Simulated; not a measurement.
Molecular dynamics of GeH2ClF (part 1 of 4)

The run: molecular dynamics of GeH2ClF. Method and program: RKS PBE0-D4/def2-SVP.

It belongs to a series of runs on one base structure; here: dynamics from the start.

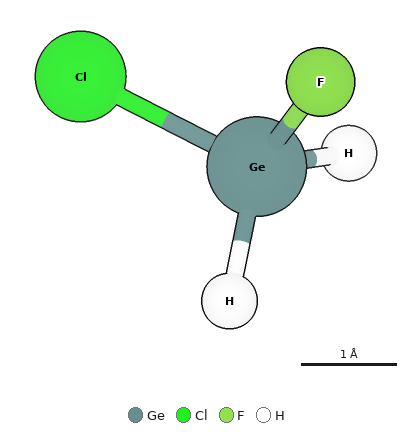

*The starting structure (ball-and-stick view, seen at a tilt). Sticks mark near contacts.*

Bond lengths as drawn: Cl–Ge 2.14 Å, F–Ge 1.73 Å and Ge–H 1.53 Å.

**The input**
```yaml
crystal:
  periodic: [false, false, false]
  atoms:
    - { symbol: Ge, position_ang: [-0.062394, 0.0, -0.001365] }
    - { symbol: Cl, position_ang: [-0.002378, 0.0, 2.141178] }
    - { symbol: F, position_ang: [1.582567, 0.0, -0.548496] }
    - { symbol: H, position_ang: [-0.696797, 1.30626, -0.481559] }
    - { symbol: H, position_ang: [-0.696797, -1.30626, -0.481559] }
basis:
  gaussian: { orbitals: def2-SVP }
hamiltonian:
  xc: pbe0
  dispersion: d4
md:
  timestep: 0.5
  n_steps: 100
  ensemble: nve
  temperature: 500.0
  initial_velocities: maxwell_boltzmann
  seed: 169225
```

Launched with:
```bash
dft run input.yaml --threads 1 --pin off --max-ram 2048MiB --backend cpu --events-out ev --progress --plain --runs-dir out
```

**Output**
```
Engine: dft, aarch64-unknown-linux-gnu
Functional definition: PBE0
  parameter a = 0.25
  parameter kappa = 0.804
  parameter beta = 0.06672455060314922
  exchange = (1 - a)*pbe_x(kappa = kappa, mu = beta*pi^2/3) + a*exact_x
  correlation = pbe_c(beta = beta)
758 factors; integrals over basis functions are off by at most 2.9e-4 eV
mean field evaluation 1: about -71763.4329 eV, gradient 3.4e1 eV
mean field evaluation 2: about -71760.1423 eV, gradient 5.8e1 eV
mean field evaluation 4: about -71765.1700 eV, gradient 1.6e0 eV
mean field evaluation 8: about -71765.1834 eV, gradient 3.2e-2 eV
mean field -71765.18342760 eV, -2637.3218467757 hartree, gradient 7.4e-5 eV, S^2 0.000000; 0 other end points of the search recorded, 0 dependent functions left out
the calculation of the forces begins
reference -71765.18344809 eV, -2637.3218475289 hartree; 30, 30 occupied and 44, 44 virtual orbitals, 758 factors
md step     0: t =     0.00 fs  T =   500.0 K  F+E_penalty+E_count = -71765.25595933 eV  E_kin = 0.193890 eV  conserved = -71765.06206933 eV  (26 SCF iters)
these checks for a lower state are left out or cut short: starts, cluster_reference, orbital_swaps, neighbouring_geometries, increment
758 factors; integrals over basis functions are off by at most 3.0e-4 eV
mean field evaluation 16: about -71765.1724 eV, gradient 5.6e-1 eV
mean field -71765.18235382 eV, -2637.3218073150 hartree, gradient 1.0e-5 eV, S^2 0.000000; 0 other end points of the search recorded, 0 dependent functions left out
the calculation of the forces begins
reference -71765.18237432 eV, -2637.3218080686 hartree; 30, 30 occupied and 44, 44 virtual orbitals, 758 factors
md step     1: t =     0.50 fs  T =   497.3 K  F+E_penalty+E_count = -71765.25492274 eV  E_kin = 0.192853 eV  conserved = -71765.06206984 eV  (29 SCF iters)
[... from here on the SCF iterations and repeated set-up lines of each step are left out, up to the last step ...]
md step     2: t =     1.00 fs  T =   489.4 K  F+E_penalty+E_count = -71765.25185095 eV  E_kin = 0.189785 eV  conserved = -71765.06206608 eV  (29 SCF iters)
md step     3: t =     1.50 fs  T =   476.4 K  F+E_penalty+E_count = -71765.24681535 eV  E_kin = 0.184757 eV  conserved = -71765.06205810 eV  (29 SCF iters)
md step     4: t =     2.00 fs  T =   458.8 K  F+E_penalty+E_count = -71765.23995083 eV  E_kin = 0.177904 eV  conserved = -71765.06204720 eV  (29 SCF iters)
md step     5: t =     2.50 fs  T =   436.9 K  F+E_penalty+E_count = -71765.23144330 eV  E_kin = 0.169409 eV  conserved = -71765.06203382 eV  (23 SCF iters)
md step     6: t =     3.00 fs  T =   411.3 K  F+E_penalty+E_count = -71765.22151833 eV  E_kin = 0.159500 eV  conserved = -71765.06201882 eV  (23 SCF iters)
md step     7: t =     3.50 fs  T =   382.8 K  F+E_penalty+E_count = -71765.21042716 eV  E_kin = 0.148424 eV  conserved = -71765.06200295 eV  (23 SCF iters)
md step     8: t =     4.00 fs  T =   351.9 K  F+E_penalty+E_count = -71765.19843392 eV  E_kin = 0.136447 eV  conserved = -71765.06198690 eV  (23 SCF iters)
md step     9: t =     4.50 fs  T =   319.3 K  F+E_penalty+E_count = -71765.18580469 eV  E_kin = 0.123834 eV  conserved = -71765.06197115 eV  (23 SCF iters)
md step    10: t =     5.00 fs  T =   285.8 K  F+E_penalty+E_count = -71765.17279936 eV  E_kin = 0.110843 eV  conserved = -71765.06195601 eV  (23 SCF iters)
md step    11: t =     5.50 fs  T =   252.0 K  F+E_penalty+E_count = -71765.15966681 eV  E_kin = 0.097725 eV  conserved = -71765.06194157 eV  (23 SCF iters)
md step    12: t =     6.00 fs  T =   218.5 K  F+E_penalty+E_count = -71765.14664342 eV  E_kin = 0.084716 eV  conserved = -71765.06192773 eV  (23 SCF iters)
md step    13: t =     6.50 fs  T =   185.8 K  F+E_penalty+E_count = -71765.13395469 eV  E_kin = 0.072040 eV  conserved = -71765.06191427 eV  (23 SCF iters)
md step    14: t =     7.00 fs  T =   154.5 K  F+E_penalty+E_count = -71765.12181909 eV  E_kin = 0.059918 eV  conserved = -71765.06190090 eV  (23 SCF iters)
md step    15: t =     7.50 fs  T =   125.2 K  F+E_penalty+E_count = -71765.11045273 eV  E_kin = 0.048565 eV  conserved = -71765.06188736 eV  (23 SCF iters)
md step    16: t =     8.00 fs  T =    98.5 K  F+E_penalty+E_count = -71765.10007338 eV  E_kin = 0.038200 eV  conserved = -71765.06187357 eV  (23 SCF iters)
md step    17: t =     8.50 fs  T =    74.9 K  F+E_penalty+E_count = -71765.09090194 eV  E_kin = 0.029042 eV  conserved = -71765.06185973 eV  (23 SCF iters)
md step    18: t =     9.00 fs  T =    55.0 K  F+E_penalty+E_count = -71765.08315979 eV  E_kin = 0.021314 eV  conserved = -71765.06184628 eV  (23 SCF iters)
md step    19: t =     9.50 fs  T =    39.3 K  F+E_penalty+E_count = -71765.07706138 eV  E_kin = 0.015227 eV  conserved = -71765.06183401 eV  (23 SCF iters)
md step    20: t =    10.00 fs  T =    28.3 K  F+E_penalty+E_count = -71765.07280204 eV  E_kin = 0.010978 eV  conserved = -71765.06182401 eV  (20 SCF iters)
md step    21: t =    10.50 fs  T =    22.5 K  F+E_penalty+E_count = -71765.07054204 eV  E_kin = 0.008725 eV  conserved = -71765.06181720 eV  (24 SCF iters)
md step    22: t =    11.00 fs  T =    22.1 K  F+E_penalty+E_count = -71765.07039005 eV  E_kin = 0.008575 eV  conserved = -71765.06181456 eV  (19 SCF iters)
md step    23: t =    11.50 fs  T =    27.3 K  F+E_penalty+E_count = -71765.07238791 eV  E_kin = 0.010571 eV  conserved = -71765.06181679 eV  (19 SCF iters)
md step    24: t =    12.00 fs  T =    37.8 K  F+E_penalty+E_count = -71765.07650018 eV  E_kin = 0.014676 eV  conserved = -71765.06182410 eV  (20 SCF iters)
md step    25: t =    12.50 fs  T =    53.6 K  F+E_penalty+E_count = -71765.08261048 eV  E_kin = 0.020774 eV  conserved = -71765.06183625 eV  (20 SCF iters)
md step    26: t =    13.00 fs  T =    73.9 K  F+E_penalty+E_count = -71765.09052541 eV  E_kin = 0.028673 eV  conserved = -71765.06185243 eV  (23 SCF iters)
md step    27: t =    13.50 fs  T =    98.3 K  F+E_penalty+E_count = -71765.09998592 eV  E_kin = 0.038114 eV  conserved = -71765.06187176 eV  (23 SCF iters)
md step    28: t =    14.00 fs  T =   125.8 K  F+E_penalty+E_count = -71765.11068316 eV  E_kin = 0.048790 eV  conserved = -71765.06189295 eV  (23 SCF iters)
md step    29: t =    14.50 fs  T =   155.7 K  F+E_penalty+E_count = -71765.12227818 eV  E_kin = 0.060363 eV  conserved = -71765.06191476 eV  (22 SCF iters)
md step    30: t =    15.00 fs  T =   186.9 K  F+E_penalty+E_count = -71765.13442159 eV  E_kin = 0.072486 eV  conserved = -71765.06193606 eV  (22 SCF iters)
md step    31: t =    15.50 fs  T =   218.7 K  F+E_penalty+E_count = -71765.14677159 eV  E_kin = 0.084816 eV  conserved = -71765.06195593 eV  (22 SCF iters)
md step    32: t =    16.00 fs  T =   250.2 K  F+E_penalty+E_count = -71765.15900881 eV  E_kin = 0.097035 eV  conserved = -71765.06197372 eV  (22 SCF iters)
md step    33: t =    16.50 fs  T =   280.7 K  F+E_penalty+E_count = -71765.17084698 eV  E_kin = 0.108858 eV  conserved = -71765.06198903 eV  (23 SCF iters)
md step    34: t =    17.00 fs  T =   309.6 K  F+E_penalty+E_count = -71765.18203926 eV  E_kin = 0.120038 eV  conserved = -71765.06200173 eV  (23 SCF iters)
md step    35: t =    17.50 fs  T =   336.2 K  F+E_penalty+E_count = -71765.19238042 eV  E_kin = 0.130369 eV  conserved = -71765.06201184 eV  (23 SCF iters)
md step    36: t =    18.00 fs  T =   360.2 K  F+E_penalty+E_count = -71765.20170563 eV  E_kin = 0.139686 eV  conserved = -71765.06201974 eV  (24 SCF iters)
md step    37: t =    18.50 fs  T =   381.3 K  F+E_penalty+E_count = -71765.20988599 eV  E_kin = 0.147860 eV  conserved = -71765.06202573 eV  (23 SCF iters)
md step    38: t =    19.00 fs  T =   399.2 K  F+E_penalty+E_count = -71765.21682297 eV  E_kin = 0.154793 eV  conserved = -71765.06203023 eV  (23 SCF iters)
md step    39: t =    19.50 fs  T =   413.7 K  F+E_penalty+E_count = -71765.22244191 eV  E_kin = 0.160408 eV  conserved = -71765.06203347 eV  (23 SCF iters)
md step    40: t =    20.00 fs  T =   424.6 K  F+E_penalty+E_count = -71765.22668683 eV  E_kin = 0.164651 eV  conserved = -71765.06203585 eV  (23 SCF iters)
md step    41: t =    20.50 fs  T =   431.9 K  F+E_penalty+E_count = -71765.22951613 eV  E_kin = 0.167479 eV  conserved = -71765.06203730 eV  (23 SCF iters)
md step    42: t =    21.00 fs  T =   435.5 K  F+E_penalty+E_count = -71765.23090188 eV  E_kin = 0.168864 eV  conserved = -71765.06203774 eV  (23 SCF iters)
md step    43: t =    21.50 fs  T =   435.3 K  F+E_penalty+E_count = -71765.23083128 eV  E_kin = 0.168794 eV  conserved = -71765.06203694 eV  (26 SCF iters)
md step    44: t =    22.00 fs  T =   431.4 K  F+E_penalty+E_count = -71765.22931052 eV  E_kin = 0.167276 eV  conserved = -71765.06203417 eV  (23 SCF iters)
md step    45: t =    22.50 fs  T =   423.8 K  F+E_penalty+E_count = -71765.22637215 eV  E_kin = 0.164342 eV  conserved = -71765.06202971 eV  (23 SCF iters)
md step    46: t =    23.00 fs  T =   412.8 K  F+E_penalty+E_count = -71765.22207883 eV  E_kin = 0.160056 eV  conserved = -71765.06202240 eV  (24 SCF iters)
md step    47: t =    23.50 fs  T =   398.5 K  F+E_penalty+E_count = -71765.21653179 eV  E_kin = 0.154519 eV  conserved = -71765.06201310 eV  (23 SCF iters)
md step    48: t =    24.00 fs  T =   381.3 K  F+E_penalty+E_count = -71765.20986950 eV  E_kin = 0.147868 eV  conserved = -71765.06200139 eV  (23 SCF iters)
md step    49: t =    24.50 fs  T =   361.8 K  F+E_penalty+E_count = -71765.20226788 eV  E_kin = 0.140280 eV  conserved = -71765.06198776 eV  (23 SCF iters)
md step    50: t =    25.00 fs  T =   340.3 K  F+E_penalty+E_count = -71765.19393296 eV  E_kin = 0.131960 eV  conserved = -71765.06197294 eV  (23 SCF iters)
md step    51: t =    25.50 fs  T =   317.5 K  F+E_penalty+E_count = -71765.18508994 eV  E_kin = 0.123132 eV  conserved = -71765.06195765 eV  (23 SCF iters)
md step    52: t =    26.00 fs  T =   294.1 K  F+E_penalty+E_count = -71765.17597030 eV  E_kin = 0.114027 eV  conserved = -71765.06194298 eV  (23 SCF iters)
md step    53: t =    26.50 fs  T =   270.4 K  F+E_penalty+E_count = -71765.16679722 eV  E_kin = 0.104868 eV  conserved = -71765.06192958 eV  (23 SCF iters)
md step    54: t =    27.00 fs  T =   247.2 K  F+E_penalty+E_count = -71765.15777412 eV  E_kin = 0.095856 eV  conserved = -71765.06191825 eV  (23 SCF iters)
md step    55: t =    27.50 fs  T =   224.8 K  F+E_penalty+E_count = -71765.14907540 eV  E_kin = 0.087167 eV  conserved = -71765.06190889 eV  (24 SCF iters)
md step    56: t =    28.00 fs  T =   203.6 K  F+E_penalty+E_count = -71765.14084398 eV  E_kin = 0.078942 eV  conserved = -71765.06190182 eV  (23 SCF iters)
md step    57: t =    28.50 fs  T =   183.9 K  F+E_penalty+E_count = -71765.13319072 eV  E_kin = 0.071294 eV  conserved = -71765.06189629 eV  (23 SCF iters)
md step    58: t =    29.00 fs  T =   165.8 K  F+E_penalty+E_count = -71765.12620045 eV  E_kin = 0.064308 eV  conserved = -71765.06189211 eV  (23 SCF iters)
md step    59: t =    29.50 fs  T =   149.7 K  F+E_penalty+E_count = -71765.11993754 eV  E_kin = 0.058049 eV  conserved = -71765.06188885 eV  (23 SCF iters)
md step    60: t =    30.00 fs  T =   135.6 K  F+E_penalty+E_count = -71765.11445282 eV  E_kin = 0.052567 eV  conserved = -71765.06188616 eV  (23 SCF iters)
md step    61: t =    30.50 fs  T =   123.5 K  F+E_penalty+E_count = -71765.10978918 eV  E_kin = 0.047905 eV  conserved = -71765.06188380 eV  (23 SCF iters)
md step    62: t =    31.00 fs  T =   113.7 K  F+E_penalty+E_count = -71765.10598526 eV  E_kin = 0.044104 eV  conserved = -71765.06188166 eV  (24 SCF iters)
md step    63: t =    31.50 fs  T =   106.2 K  F+E_penalty+E_count = -71765.10307686 eV  E_kin = 0.041197 eV  conserved = -71765.06187975 eV  (23 SCF iters)
md step    64: t =    32.00 fs  T =   101.1 K  F+E_penalty+E_count = -71765.10109639 eV  E_kin = 0.039218 eV  conserved = -71765.06187824 eV  (23 SCF iters)
md step    65: t =    32.50 fs  T =    98.5 K  F+E_penalty+E_count = -71765.10007049 eV  E_kin = 0.038193 eV  conserved = -71765.06187729 eV  (23 SCF iters)
md step    66: t =    33.00 fs  T =    98.4 K  F+E_penalty+E_count = -71765.10001649 eV  E_kin = 0.038139 eV  conserved = -71765.06187718 eV  (26 SCF iters)
md step    67: t =    33.50 fs  T =   100.7 K  F+E_penalty+E_count = -71765.10093786 eV  E_kin = 0.039060 eV  conserved = -71765.06187791 eV  (23 SCF iters)
md step    68: t =    34.00 fs  T =   105.6 K  F+E_penalty+E_count = -71765.10282072 eV  E_kin = 0.040940 eV  conserved = -71765.06188025 eV  (23 SCF iters)
md step    69: t =    34.50 fs  T =   112.8 K  F+E_penalty+E_count = -71765.10562823 eV  E_kin = 0.043744 eV  conserved = -71765.06188412 eV  (23 SCF iters)
md step    70: t =    35.00 fs  T =   122.3 K  F+E_penalty+E_count = -71765.10929867 eV  E_kin = 0.047409 eV  conserved = -71765.06188960 eV  (23 SCF iters)
md step    71: t =    35.50 fs  T =   133.7 K  F+E_penalty+E_count = -71765.11374415 eV  E_kin = 0.051848 eV  conserved = -71765.06189660 eV  (23 SCF iters)
md step    72: t =    36.00 fs  T =   146.9 K  F+E_penalty+E_count = -71765.11885208 eV  E_kin = 0.056947 eV  conserved = -71765.06190515 eV  (24 SCF iters)
md step    73: t =    36.50 fs  T =   161.4 K  F+E_penalty+E_count = -71765.12448825 eV  E_kin = 0.062574 eV  conserved = -71765.06191429 eV  (23 SCF iters)
md step    74: t =    37.00 fs  T =   176.9 K  F+E_penalty+E_count = -71765.13050518 eV  E_kin = 0.068581 eV  conserved = -71765.06192373 eV  (22 SCF iters)
md step    75: t =    37.50 fs  T =   192.9 K  F+E_penalty+E_count = -71765.13675005 eV  E_kin = 0.074817 eV  conserved = -71765.06193286 eV  (22 SCF iters)
md step    76: t =    38.00 fs  T =   209.2 K  F+E_penalty+E_count = -71765.14307509 eV  E_kin = 0.081134 eV  conserved = -71765.06194103 eV  (22 SCF iters)
md step    77: t =    38.50 fs  T =   225.4 K  F+E_penalty+E_count = -71765.14934744 eV  E_kin = 0.087400 eV  conserved = -71765.06194777 eV  (22 SCF iters)
md step    78: t =    39.00 fs  T =   241.1 K  F+E_penalty+E_count = -71765.15545709 eV  E_kin = 0.093504 eV  conserved = -71765.06195277 eV  (22 SCF iters)
md step    79: t =    39.50 fs  T =   256.2 K  F+E_penalty+E_count = -71765.16132164 eV  E_kin = 0.099366 eV  conserved = -71765.06195608 eV  (23 SCF iters)
md step    80: t =    40.00 fs  T =   270.6 K  F+E_penalty+E_count = -71765.16688628 eV  E_kin = 0.104928 eV  conserved = -71765.06195789 eV  (23 SCF iters)
md step    81: t =    40.50 fs  T =   284.1 K  F+E_penalty+E_count = -71765.17212003 eV  E_kin = 0.110161 eV  conserved = -71765.06195874 eV  (23 SCF iters)
md step    82: t =    41.00 fs  T =   296.7 K  F+E_penalty+E_count = -71765.17700774 eV  E_kin = 0.115048 eV  conserved = -71765.06195925 eV  (23 SCF iters)
md step    83: t =    41.50 fs  T =   308.4 K  F+E_penalty+E_count = -71765.18154041 eV  E_kin = 0.119580 eV  conserved = -71765.06196011 eV  (23 SCF iters)
md step    84: t =    42.00 fs  T =   319.1 K  F+E_penalty+E_count = -71765.18570531 eV  E_kin = 0.123743 eV  conserved = -71765.06196185 eV  (23 SCF iters)
md step    85: t =    42.50 fs  T =   328.8 K  F+E_penalty+E_count = -71765.18947807 eV  E_kin = 0.127514 eV  conserved = -71765.06196436 eV  (23 SCF iters)
md step    86: t =    43.00 fs  T =   337.4 K  F+E_penalty+E_count = -71765.19281989 eV  E_kin = 0.130852 eV  conserved = -71765.06196799 eV  (23 SCF iters)
md step    87: t =    43.50 fs  T =   344.8 K  F+E_penalty+E_count = -71765.19567665 eV  E_kin = 0.133704 eV  conserved = -71765.06197235 eV  (23 SCF iters)
md step    88: t =    44.00 fs  T =   350.7 K  F+E_penalty+E_count = -71765.19798378 eV  E_kin = 0.136007 eV  conserved = -71765.06197700 eV  (23 SCF iters)
md step    89: t =    44.50 fs  T =   355.1 K  F+E_penalty+E_count = -71765.19967364 eV  E_kin = 0.137692 eV  conserved = -71765.06198180 eV  (25 SCF iters)
md step    90: t =    45.00 fs  T =   357.7 K  F+E_penalty+E_count = -71765.20068198 eV  E_kin = 0.138697 eV  conserved = -71765.06198543 eV  (23 SCF iters)
md step    91: t =    45.50 fs  T =   358.4 K  F+E_penalty+E_count = -71765.20095853 eV  E_kin = 0.138971 eV  conserved = -71765.06198794 eV  (23 SCF iters)
md step    92: t =    46.00 fs  T =   357.1 K  F+E_penalty+E_count = -71765.20047184 eV  E_kin = 0.138483 eV  conserved = -71765.06198901 eV  (23 SCF iters)
md step    93: t =    46.50 fs  T =   353.9 K  F+E_penalty+E_count = -71765.19921434 eV  E_kin = 0.137226 eV  conserved = -71765.06198852 eV  (23 SCF iters)
md step    94: t =    47.00 fs  T =   348.7 K  F+E_penalty+E_count = -71765.19720437 eV  E_kin = 0.135218 eV  conserved = -71765.06198632 eV  (23 SCF iters)
md step    95: t =    47.50 fs  T =   341.7 K  F+E_penalty+E_count = -71765.19448653 eV  E_kin = 0.132504 eV  conserved = -71765.06198268 eV  (23 SCF iters)
md step    96: t =    48.00 fs  T =   333.1 K  F+E_penalty+E_count = -71765.19112949 eV  E_kin = 0.129151 eV  conserved = -71765.06197822 eV  (23 SCF iters)
md step    97: t =    48.50 fs  T =   323.0 K  F+E_penalty+E_count = -71765.18722066 eV  E_kin = 0.125248 eV  conserved = -71765.06197248 eV  (23 SCF iters)
md step    98: t =    49.00 fs  T =   311.8 K  F+E_penalty+E_count = -71765.18286325 eV  E_kin = 0.120897 eV  conserved = -71765.06196618 eV  (23 SCF iters)
```

The PBE0-D4/def2-SVP dynamics run behind this (5 atoms in its input) took 4 min on one thread of Arm Neoverse V1, with a peak memory of 0.14 GiB. The host was shared with other jobs. The program was a development build.
